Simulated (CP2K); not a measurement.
# C2H3BFN (SMILES FB1C=NC1): PBE/DZVP-MOLOPT-SR-GTH (core potential)

What is the vertical ionisation energy of C2H3BFN at PBE/DZVP-MOLOPT-SR-GTH (core potential)? 

The calculation is run with CP2K 2026.2.

1 further run of the same task is left out (set aside as unsound or not needed).

### 1 The structure to begin with

The species is C2H3BFN (8 atoms), meant as a singlet with charge 0. As SMILES, `FB1C=NC1`. The coordinates come from a PBE0-D4/def2-TZVP relaxation.

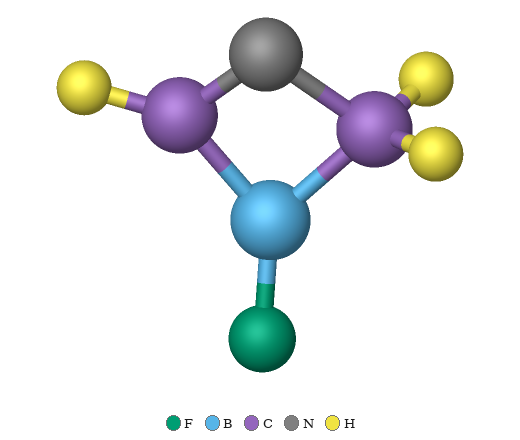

Viewed from a chosen angle; fluorine teal, boron blue, carbon purple, nitrogen grey, hydrogen yellow.

### 2 A single-point energy at PBE/DZVP-MOLOPT-SR-GTH (core potential)

The input, mol.inp:

```
&GLOBAL
  PROJECT mol
  RUN_TYPE ENERGY
  PRINT_LEVEL MEDIUM
&END GLOBAL

&FORCE_EVAL
  METHOD QS
  &DFT
    BASIS_SET_FILE_NAME BASIS_MOLOPT
    POTENTIAL_FILE_NAME GTH_POTENTIALS
    CHARGE 0
    MULTIPLICITY 1
    # Quickstep
    &QS
      METHOD GPW
      EPS_DEFAULT 1.0E-10
    &END QS
    # plane-wave cutoff in Ry
    &MGRID
      CUTOFF 400
      REL_CUTOFF 50
      NGRIDS 4
    &END MGRID
    # cluster boundary conditions
    &POISSON
      PERIODIC NONE
      POISSON_SOLVER MULTIPOLE
    &END POISSON
    # self-consistent field
    &SCF
      SCF_GUESS ATOMIC
      EPS_SCF 1.0E-06
      MAX_SCF 150
      ADDED_MOS 5
      &DIAGONALIZATION
        ALGORITHM STANDARD
      &END DIAGONALIZATION
      &MIXING
        METHOD BROYDEN_MIXING
        ALPHA 0.3
        NBUFFER 8
      &END MIXING
    &END SCF
    &XC
      &XC_FUNCTIONAL PBE
      &END XC_FUNCTIONAL
    &END XC
    &PRINT
      &MOMENTS
        PERIODIC F
        REFERENCE COM
        MAX_MOMENT 1
      &END MOMENTS
      &MO ON
        ENERGIES T
        OCCUPATION_NUMBERS T
        NDIGITS 6
        &EACH
          QS_SCF 0
        &END EACH
        ADD_LAST NUMERIC
      &END MO
      &HIRSHFELD OFF
      &END HIRSHFELD
    &END PRINT
  &END DFT
  &SUBSYS
    &CELL
      ABC [angstrom] 9 10.6 10.1
      PERIODIC NONE
    &END CELL
    &COORD
      UNIT bohr
      F      0.4028896    -1.9035211     3.6252506
      B     -0.0455424    -0.5759885     1.5801890
      C      0.6028226     2.1325559     0.6534673
      N      0.5742878     1.3768545    -1.6652267
      C     -0.5701304    -1.2105586    -1.2893601
      H      1.2406052     4.0079201     1.1978974
      H      0.4858486    -2.7074106    -2.2415931
      H     -2.5163593    -1.2277551    -1.9658821
    &END COORD
    &TOPOLOGY
      &CENTER_COORDINATES
      &END CENTER_COORDINATES
    &END TOPOLOGY
    &KIND F
      BASIS_SET DZVP-MOLOPT-SR-GTH-q7
      POTENTIAL GTH-PBE-q7
    &END KIND
    &KIND B
      BASIS_SET DZVP-MOLOPT-SR-GTH-q3
      POTENTIAL GTH-PBE-q3
    &END KIND
    &KIND C
      BASIS_SET DZVP-MOLOPT-SR-GTH-q4
      POTENTIAL GTH-PBE-q4
    &END KIND
    &KIND N
      BASIS_SET DZVP-MOLOPT-SR-GTH-q5
      POTENTIAL GTH-PBE-q5
    &END KIND
    &KIND H
      BASIS_SET DZVP-MOLOPT-SR-GTH-q1
      POTENTIAL GTH-PBE-q1
    &END KIND
  &END SUBSYS
&END FORCE_EVAL
```

On the command line:

```console
$ OMP_NUM_THREADS=1 cp2k.psmp -i mol.inp -o mol.out
```

Standard output:

```text
CP2K| version string:                                       CP2K version 2026.2
[...]
 GLOBAL| Method name                                                        CP2K
[...]
 GLOBAL| Run type                                                         ENERGY
[...]
 DFT| Spin restricted Kohn-Sham (RKS) calculation                            RKS
 DFT| Multiplicity                                                             1
[...]
 DFT| Charge                                                                   0
[...]
 FUNCTIONAL| PBE:
 QS| Method:                                                                 GPW
[...]
 QS| Density cutoff [a.u.]:                                                200.0
[...]
 QS| Relative density cutoff [a.u.]:                                        25.0
[...]
                             - Atoms:                                          8
[...]
                             - Spherical basis functions:                     80
[...]
 Number of electrons:                                                         26
[...]
     1 NoMix/Diag. 0.30E+00    1.2     1.26051402       -49.6436576749 -4.96E+01
[...]
    19 Broy./Diag. 0.30E+00    1.5     0.00000088       -50.1475728880  1.11E-05
  *** SCF run converged in    19 steps ***
[...]
  Overlap energy of the core charge distribution:               0.00000273429249
  Self energy of the core charge distribution:               -126.12392827594185
  Core Hamiltonian energy:                                     37.26567261843853
  Hartree energy:                                              51.50401482491346
  Exchange-correlation energy:                                -12.79333478973014
  Total energy:                                               -50.14757288802750
[...]
                     Mulliken Population Analysis
 #  Atom  Element  Kind  Atomic population                           Net charge
       1     F        1          7.159800                             -0.159800
       2     B        2          2.813076                              0.186924
       3     C        3          3.991131                              0.008869
       4     N        4          5.055538                             -0.055538
       5     C        3          4.203907                             -0.203907
       6     H        5          0.939770                              0.060230
       7     H        5          0.919822                              0.080178
       8     H        5          0.916956                              0.083044
 # Total charge                             26.000000                 -0.000000
[...]
  Dipole moment [Debye]
    X= -0.5484932E+00 Y=  0.7377290E-02 Z=  0.4761940E+00  Total=      0.7264021
 ENERGY| Total FORCE_EVAL ( QS ) energy [hartree]            -50.147572888027504
[...]
```

Wall time 31 s (1 thread of AMD EPYC 9B45 (Zen 5), shared host); peak memory 1.4 GiB.

### 3 The doublet cation

The input, molecule.xyz:

```xyz
8

F      0.213200    -1.007300     1.918400
B     -0.024100    -0.304800     0.836200
C      0.319000     1.128500     0.345800
N      0.303900     0.728600    -0.881200
C     -0.301700    -0.640600    -0.682300
H      0.656500     2.120900     0.633900
H      0.257100    -1.432700    -1.186200
H     -1.331600    -0.649700    -1.040300
```

The input, gas.inp:

```
&GLOBAL
  PROJECT gas
  RUN_TYPE ENERGY
  PRINT_LEVEL MEDIUM
&END GLOBAL

&FORCE_EVAL
  METHOD Quickstep
  &DFT
    BASIS_SET_FILE_NAME BASIS_MOLOPT
    POTENTIAL_FILE_NAME GTH_POTENTIALS
    CHARGE 1
    MULTIPLICITY 2
    LSD T
    &QS
      METHOD GPW
      EPS_DEFAULT 1.0E-10
    &END QS
    &MGRID
      CUTOFF 400
      REL_CUTOFF 50
      NGRIDS 4
    &END MGRID
    &POISSON
      PERIODIC NONE
      POISSON_SOLVER MULTIPOLE
    &END POISSON
    &SCF
      SCF_GUESS ATOMIC
      EPS_SCF 1.0E-05
      MAX_SCF 40
      &OT
        MINIMIZER DIIS
        PRECONDITIONER FULL_ALL
      &END OT
      &OUTER_SCF
        EPS_SCF 1.0E-05
        MAX_SCF 2
      &END OUTER_SCF
    &END SCF
    &XC
      &XC_FUNCTIONAL PBE
      &END XC_FUNCTIONAL
    &END XC
    &PRINT
      &MOMENTS
        PERIODIC F
        REFERENCE COM
        MAX_MOMENT 1
      &END MOMENTS
      &MO_CUBES
        NLUMO 2
        NHOMO -1
        WRITE_CUBE F
      &END MO_CUBES
      &HIRSHFELD OFF
      &END HIRSHFELD
    &END PRINT
  &END DFT
  &SUBSYS
    &CELL
      ABC 9 10.6 10.1
      PERIODIC NONE
    &END CELL
    &TOPOLOGY
      COORD_FILE_NAME molecule.xyz
      COORD_FILE_FORMAT XYZ
      &CENTER_COORDINATES
      &END CENTER_COORDINATES
    &END TOPOLOGY
    &KIND F
      BASIS_SET DZVP-MOLOPT-SR-GTH-q7
      POTENTIAL GTH-PBE-q7
    &END KIND
    &KIND B
      BASIS_SET DZVP-MOLOPT-SR-GTH-q3
      POTENTIAL GTH-PBE-q3
    &END KIND
    &KIND C
      BASIS_SET DZVP-MOLOPT-SR-GTH-q4
      POTENTIAL GTH-PBE-q4
    &END KIND
    &KIND N
      BASIS_SET DZVP-MOLOPT-SR-GTH-q5
      POTENTIAL GTH-PBE-q5
    &END KIND
    &KIND H
      BASIS_SET DZVP-MOLOPT-SR-GTH-q1
      POTENTIAL GTH-PBE-q1
    &END KIND
  &END SUBSYS
&END FORCE_EVAL
```

On the command line:

```console
$ OMP_NUM_THREADS=1 cp2k.psmp -i gas.inp -o gas.out
```

Standard output, shortened:

```text
CP2K| version string:                                       CP2K version 2026.2
[...]
 GLOBAL| Method name                                                        CP2K
[...]
 GLOBAL| Run type                                                         ENERGY
[...]
 DFT| Spin unrestricted (spin-polarized) Kohn-Sham calculation               UKS
 DFT| Multiplicity                                                             2
[...]
 DFT| Charge                                                                   1
[...]
 FUNCTIONAL| PBE:
 QS| Method:                                                                 GPW
[...]
 QS| Density cutoff [a.u.]:                                                200.0
[...]
 QS| Relative density cutoff [a.u.]:                                        25.0
[...]
                             - Atoms:                                          8
[...]
                             - Spherical basis functions:                     80
[...]
 Number of electrons:                                                         13
[...]
     1 OT DIIS     0.15E+00    2.2     0.11842282       -47.0859676371 -4.71E+01
[...]
    33 OT DIIS     0.15E+00    2.7     0.00000993       -49.7896367220 -6.30E-08
  *** SCF run converged in    33 steps ***
[...]
  Overlap energy of the core charge distribution:               0.00000273429174
  Self energy of the core charge distribution:               -126.12392827594185
  Core Hamiltonian energy:                                     36.84023166380842
  Hartree energy:                                              51.93913527329720
  Exchange-correlation energy:                                -12.44507811750463
  Total energy:                                               -49.78963672204911
[...]
                     Mulliken Population Analysis
 #  Atom  Element  Kind  Atomic population (alpha,beta) Net charge  Spin moment
       1     F        1         3.545496     3.533011    -0.078507     0.012484
       2     B        2         1.361190     1.221400     0.417410     0.139791
       3     C        3         1.930967     1.928246     0.140786     0.002721
       4     N        4         2.719133     1.992981     0.287886     0.726153
[...]
  Dipole moment [Debye]
    X= -0.5759960E+00 Y=  0.2020071E+01 Z= -0.2212787E+01  Total=      3.0510467
[...]
 HOMO - LUMO gap [eV] :    1.171304
 ENERGY| Total FORCE_EVAL ( QS ) energy [hartree]            -49.789636722049110
[...]
```

Wall time 92 s (1 thread of AMD EPYC 9B45 (Zen 5), shared host); peak memory 1.1 GiB.

### 4 What came out

At PBE/DZVP-MOLOPT-SR-GTH (core potential):

| quantity | value |
| --- | --- |
| singlet C2H3BFN: total energy | -50.14757 Eh |
| singlet C2H3BFN: dipole moment | 0.73 D |
| singlet C2H3BFN: HOMO energy | -6.12 eV |
| singlet C2H3BFN: LUMO energy | -2.78 eV |
| singlet C2H3BFN: HOMO–LUMO gap | 3.34 eV |
| doublet cation: total energy | -49.78964 Eh |
| doublet cation: HOMO energy (highest over α and β) | -14.40 eV |
| doublet cation: LUMO energy (lowest over α and β) | -13.23 eV |
| doublet cation: ⟨S²⟩ | 0.757 |
| vertical ionisation energy (to the doublet cation) | 9.740 eV |

In words: Removing an electron at fixed nuclei costs 9.74 eV (225 kcal/mol). The negative HOMO energy of the first species, 6.12 eV, lies 3.62 eV below that difference.
